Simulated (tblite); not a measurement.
## Frequency calculation, with input and output: C$_{12}$H$_{12}$Si

The run: frequency calculation of C$_{12}$H$_{12}$Si, SMILES c1ccc([SiH2]c2ccccc2)cc1. Method and program: GFN2-xTB harmonic vibrations, gas phase (tblite 0.8.0).

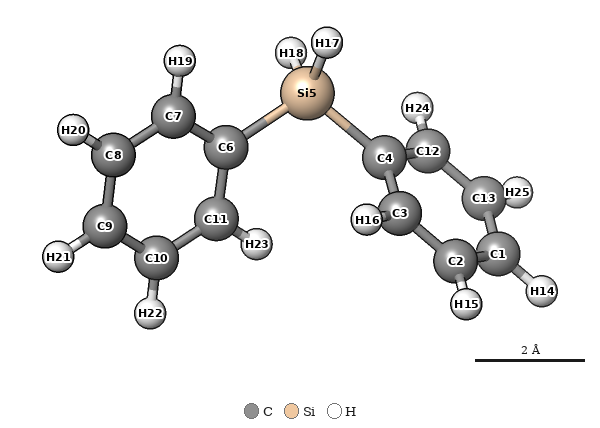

**Figure 1.** The structure (ball-and-stick view, seen at a tilt; atoms are numbered from 1 in the order of the input).

Input:
```
{"job": {"kind": "ir", "xc": "GFN2-xTB", "basis": "xTB"}, "charge": 0, "multiplicity": 1}
C     -3.801857     0.960718     0.388296
C     -2.670932     1.312309     1.106592
C     -1.545981     0.509486     1.060589
C     -1.521397    -0.656207     0.298538
Si     0.026896    -1.733670     0.240060
C      1.530935    -0.613085     0.015465
C      2.782857    -1.011337     0.474516
C      3.894941    -0.205222     0.314614
C      3.774861     1.023832    -0.312259
C      2.538892     1.435890    -0.780871
C      1.431581     0.623040    -0.617923
C     -2.668982    -0.995036    -0.410553
C     -3.799077    -0.198136    -0.369384
H     -4.681276     1.587957     0.419375
H     -2.667609     2.215234     1.701102
H     -0.666378     0.792909     1.622661
H      0.170357    -2.478222     1.500144
H     -0.075602    -2.676403    -0.883051
H      2.883824    -1.968454     0.966825
H      4.857615    -0.533379     0.680165
H      4.640812     1.658441    -0.433833
H      2.439002     2.393515    -1.272345
H      0.469774     0.955687    -0.983379
H     -2.675581    -1.896979    -1.006090
H     -4.678609    -0.478746    -0.931427
```

The first line tells a small driver script what to run in tblite; the rest is the geometry in Å.

Command:
```bash
OMP_NUM_THREADS=2 python <driver script> task.json out
```

What the program printed:
```
mode    cm-1     km/mol
  1       3.0      0.01
  2      31.8      0.03
  3      52.9      0.02
  4     141.0      0.38
  5     155.7      0.67
  6     193.8      0.10
  7     224.4      0.69
  8     357.0      0.05
  9     360.6      0.04
 10     375.5      9.04
 11     386.0      7.56
 12     425.5      8.92
 13     429.8     13.90
 14     505.7    104.82
 15     579.9      0.24
 16     590.0      0.23
 17     590.4      0.18
 18     661.7     25.86
 19     665.9      1.92
 20     678.5    112.70
 21     680.2      7.30
 22     728.2    143.83
 23     736.0      6.20
 24     743.0    195.95
 25     775.8    245.28
 26     880.6      0.16
 27     882.1      0.03
 28     903.7      0.47
 29     905.8      0.10
 30     930.4      0.01
 31     931.8      0.01
 32     934.1      0.03
 33     935.1      0.02
 34     977.4      1.46
 35     979.1      1.35
 36    1085.8      0.59
 37    1086.8      0.95
 38    1122.1      0.48
 39    1123.0      0.25
 40    1153.3     16.63
 41    1156.8     46.41
 42    1183.0      0.04
 43    1183.2      0.01
 44    1208.2      3.62
 45    1209.9      0.26
 46    1288.1      2.71
 47    1290.5      1.53
 48    1312.1      0.66
 49    1313.1      0.13
 50    1419.5      4.39
 51    1421.7      3.17
 52    1467.8      6.28
 53    1468.3     10.16
 54    1577.2      1.85
 55    1578.0      1.05
 56    1595.3      6.42
 57    1596.4      1.60
 58    2196.9    427.41
 59    2207.6    215.82
 60    3057.8     25.32
 61    3061.2      9.03
 62    3062.8     11.71
 63    3063.4      8.24
 64    3068.6     26.18
 65    3070.0     11.74
 66    3074.8    113.67
 67    3075.4    134.91
 68    3084.3     88.20
 69    3085.7     47.31
```

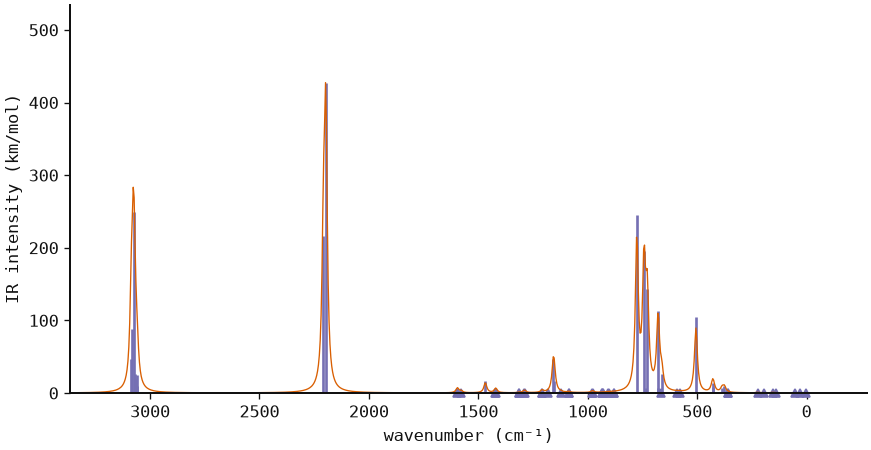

**Figure 2.** Harmonic infrared spectrum, unscaled: sticks (degenerate modes added up, dark ones marked on the axis) with a Lorentzian envelope of 16 cm⁻¹ full width, scaled to the tallest stick. 69 modes from 3 to 3086 cm⁻¹, none imaginary. The strongest line is at 2197 cm⁻¹ (427 km/mol).

Results in brief:

- outcome: converged
- total energy: −911.4883 eV
- zero-point energy: 120.4860 kcal/mol
- hardware: 2 CPU threads, shared host
- wall time: 1.9 s (CPU time 3.8 s)
- peak memory: 0.18 GiB

Hardware: 2 threads of AMD EPYC 9R14. The machine was shared with other jobs.
